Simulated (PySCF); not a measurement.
CO: geometry relaxation

System: CO, SMILES [C-]#[O+].
Method: B3LYP/6-31G*, RKS (PySCF 2.14.0).

The geometry comes from this level: PBE0-D4/def2-TZVP symmetrised. Figures and captions count atoms from 1; the log counts them from 0 in places.

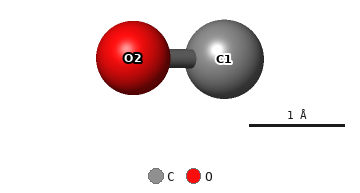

Fig. 1: The starting structure (ball-and-stick view, seen at a tilt; atoms are numbered from 1 in the order of the input).

## The input (input.py)
```python
from pyscf import gto, dft, symm
from pyscf.hessian import thermo
from pyscf.geomopt.geometric_solver import kernel as optimise

mol = gto.M(
    atom=[
    ('C', (0.000000, 0.000000, -0.561665)),
    ('O', (0.000000, 0.000000, 0.561665)),
],
    basis='6-31g*',
    spin=0,
    verbose=3,
    max_memory=1860,
)

mf = dft.RKS(mol)
mf.xc = 'b3lyp'
mf.grids.level = 4
mf.conv_tol = 1e-10
converged, mol_eq = optimise(mf, maxsteps=80)
print('converged:', converged)
print(mol_eq.tostring())

mf.reset(mol_eq)
mol = mol_eq
mf.kernel()
etot = mf.e_tot
print('E = %.10f Eh' % etot)
hess = mf.Hessian().kernel()
modes = thermo.harmonic_analysis(mol, hess)
thermo.dump_normal_mode(mol, modes)
symm.geom.TOLERANCE = 1e-3  # for the symmetry number
th = thermo.thermo(mf, modes['freq_au'], 298.15, 101325)
thermo.dump_thermo(mol, th)
```

Machine: 1 thread of Arm Neoverse V1, 24 GiB of memory available, shared host.

Launched with:
```bash
OMP_NUM_THREADS=1 python input.py
```

## Output
```
#|     Arguments passed to driver run_optimizer():      |#
customengine              <pyscf.geomopt.geometric_solver.PySCFEngine object>
maxiter                   80
----------------------------------------------------------
Custom engine selected.
Bonds will be generated from interatomic distances less than 1.20 times sum of covalent radii
6 internal coordinates being used (instead of 6 Cartesians)
Internal coordinate system (atoms numbered from 1):
Distance 1-2
Translation-X 1-2
Translation-Y 1-2
Translation-Z 1-2
Rotation-A 1-2
Rotation-B 1-2
Rotation-C 1-2
<class 'geometric.internal.Distance'> : 1
<class 'geometric.internal.TranslationX'> : 1
<class 'geometric.internal.TranslationY'> : 1
<class 'geometric.internal.TranslationZ'> : 1
<class 'geometric.internal.RotationA'> : 1
<class 'geometric.internal.RotationB'> : 1
<class 'geometric.internal.RotationC'> : 1
> ===== Optimization Info: ====
> Job type: Energy minimization
> Maximum number of optimization cycles: 80
> Initial / maximum trust radius (Angstrom): 0.100 / 0.300
> Convergence Criteria:
> Will converge when all 5 criteria are reached:
>  |Delta-E| < 1.00e-06
>  RMS-Grad  < 3.00e-04
>  Max-Grad  < 4.50e-04
>  RMS-Disp  < 1.20e-03
>  Max-Disp  < 1.80e-03
> === End Optimization Info ===

Geometry optimization cycle 1
Cartesian coordinates (Angstrom)
 Atom        New coordinates             dX        dY        dZ
   C   0.000000   0.000000  -0.561665    0.000000  0.000000  0.000000
   O   0.000000   0.000000   0.561665    0.000000  0.000000  0.000000

WARN: Mole.unit (angstrom) is changed to Bohr

converged SCF energy = -113.306426740291
--------------- RKS_Scanner gradients ---------------
         x                y                z
0 C     0.0000000000    -0.0000000000     0.0363028128
1 O    -0.0000000000     0.0000000000    -0.0363030338
----------------------------------------------
cycle 1: E = -113.30642674  dE = -113.306  norm(grad) = 0.0513401
Step    0 : Gradient = 3.630e-02/3.630e-02 (rms/max) Energy = -113.3064267403
Hessian Eigenvalues: 5.00000e-02 5.00000e-02 5.00000e-02 ... 5.00000e-02 5.00000e-02 1.55141e+00

Geometry optimization cycle 2
Cartesian coordinates (Angstrom)
 Atom        New coordinates             dX        dY        dZ
   C  -0.000000   0.000000  -0.567854   -0.000000  0.000000 -0.006189
   O   0.000000  -0.000000   0.567859    0.000000 -0.000000  0.006194
converged SCF energy = -113.306903177692
--------------- RKS_Scanner gradients ---------------
         x                y                z
0 C     0.0000000000    -0.0000000000     0.0048689103
1 O     0.0000000000    -0.0000000000    -0.0048694664
----------------------------------------------
cycle 2: E = -113.306903178  dE = -0.000476437  norm(grad) = 0.00688607
Step    1 : Displace = 6.191e-03/6.191e-03 (rms/max) Trust = 1.000e-01 (=) Grad = 4.869e-03/4.869e-03 (rms/max) E (change) = -113.3069031777 (-4.764e-04) Quality = 1.122
Hessian Eigenvalues: 5.00000e-02 5.00000e-02 5.00000e-02 ... 5.00000e-02 5.00000e-02 1.34332e+00

Geometry optimization cycle 3
Cartesian coordinates (Angstrom)
 Atom        New coordinates             dX        dY        dZ
   C  -0.000000   0.000000  -0.568806    0.000000  0.000000 -0.000952
   O   0.000000   0.000000   0.568825   -0.000000  0.000000  0.000966
converged SCF energy = -113.306912411783
--------------- RKS_Scanner gradients ---------------
         x                y                z
0 C     0.0000000000     0.0000000000     0.0002369266
1 O     0.0000000000     0.0000000000    -0.0002375087
----------------------------------------------
cycle 3: E = -113.306912412  dE = -9.23409e-06  norm(grad) = 0.000335477
Step    2 : Displace = 9.591e-04/9.591e-04 (rms/max) Trust = 1.414e-01 (+) Grad = 2.372e-04/2.375e-04 (rms/max) E (change) = -113.3069124118 (-9.234e-06) Quality = 1.046
Hessian Eigenvalues: 5.00000e-02 5.00000e-02 5.00000e-02 ... 5.00000e-02 5.00000e-02 1.27788e+00

Geometry optimization cycle 4
Cartesian coordinates (Angstrom)
 Atom        New coordinates             dX        dY        dZ
   C  -0.000000   0.000000  -0.568849   -0.000000 -0.000000 -0.000043
   O   0.000000  -0.000000   0.568880   -0.000000 -0.000000  0.000056
converged SCF energy = -113.30691243388
--------------- RKS_Scanner gradients ---------------
         x                y                z
0 C    -0.0000000000    -0.0000000000     0.0000016688
1 O    -0.0000000000     0.0000000000    -0.0000022519
----------------------------------------------
cycle 4: E = -113.306912434  dE = -2.20967e-08  norm(grad) = 2.80286e-06
```

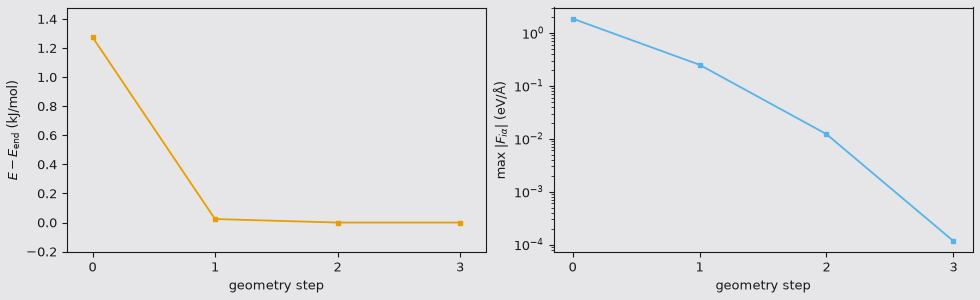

Fig. 2: Progress of the relaxation, step by step (steps are counted from 0). The largest moves after the best rigid fit, 0.007 Å, are those of C1 and O2. Largest moves by element: C 0.007 Å, O 0.007 Å. Among the contacts that change: C1–O2 1.123 → 1.138 Å. After 3 geometry steps the energy has fallen by 1.28 kJ/mol. The largest force component goes from 1.9 to 0.00012 eV/Å. (Atoms are counted from 1 in the order of the input.)

```
Step    3 : Displace = 4.912e-05/4.912e-05 (rms/max) Trust = 2.000e-01 (+) Grad = 1.982e-06/2.252e-06 (rms/max) E (change) = -113.3069124339 (-2.210e-08) Quality = 1.003
Hessian Eigenvalues: 5.00000e-02 5.00000e-02 5.00000e-02 ... 5.00000e-02 5.00000e-02 1.27788e+00
Converged! =D

converged: True
C          -0.00000000        0.00000000       -0.56884890
O           0.00000000       -0.00000000        0.56888022
converged SCF energy = -113.306912433879
E = -113.3069124339 Eh
Mode                                 0
Irrep
Freq [cm^-1]                     2210.3748
Reduced mass [au]                  13.4485
Force const [Dyne/A]               38.7129
Char temp [K]                    3180.2372
Normal mode                   x     y     z
       0   C                -0.00  0.00 -0.22
       1   O                 0.00 -0.00  0.16
temperature 298.1500 [K]
pressure 101325.00 [Pa]
Rotational constants [GHz] inf 56.90895 56.90895
Symmetry number 1
Zero-point energy (ZPE) 0.00504 [Eh]   13220.977 [J/mol]
                           tot       elec      trans        rot        vib
Entropy [J/mol/K]       197.644      0.000    150.308     47.333      0.002
Cv [J/mol/K]             20.808      0.000     12.472      8.314      0.022
Cp [J/mol/K]             29.123      0.000     20.786      8.314      0.022
Internal energy [J/mol]                      3718.434   2478.956  13221.594
Internal energy [Eh]   -113.29952  -113.30691
Enthalpy [J/mol]                             6197.391   2478.956  13221.594
Enthalpy [Eh]          -113.29857
Gibbs free energy [J/mol]                  -38617.088 -11633.384  13220.919
Gibbs free energy [Eh] -113.32102
```

## Trajectory as extended XYZ (Å, eV, eV/Å), 4 frames, from step=0 to step=3
```
2
Properties=species:S:1:pos:R:3:forces:R:3 step=0 energy=-3083.22494
C     0.0000    0.0000   -0.5617    0.0000   0.0000  -1.8668
O     0.0000    0.0000    0.5617    0.0000   0.0000   1.8668
2
Properties=species:S:1:pos:R:3:forces:R:3 step=1 energy=-3083.23791
C     0.0000    0.0000   -0.5679    0.0000   0.0000  -0.2504
O     0.0000    0.0000    0.5679    0.0000   0.0000   0.2504
2
Properties=species:S:1:pos:R:3:forces:R:3 step=2 energy=-3083.23816
C     0.0000    0.0000   -0.5688    0.0000   0.0000  -0.0122
O     0.0000    0.0000    0.5688    0.0000   0.0000   0.0122
2
Properties=species:S:1:pos:R:3:forces:R:3 step=3 energy=-3083.23816
C     0.0000    0.0000   -0.5688    0.0000   0.0000  -0.0001
O     0.0000    0.0000    0.5689    0.0000   0.0000   0.0001
```

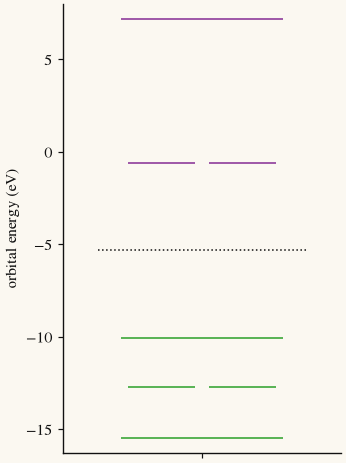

Fig. 3: Orbital energies near the frontier; the dotted line parts filled from empty levels, and levels within 0.02 eV of each other stand side by side. Highest filled −10.09 eV, lowest empty −0.58 eV, 9.51 eV apart.

## Key numbers

| quantity | value |
| --- | --- |
| outcome | converged |
| total energy | −113.306912 hartree |
| basis functions | 28 |
| HOMO | −10.09 eV |
| LUMO | −0.58 eV |
| zero-point energy | 0.005036 hartree |
| dipole moment | 0.06 D |
| wavenumbers, lowest and highest | 2210 cm⁻¹ |
| wall time | 9 s |
| peak memory | 0.43 GiB |
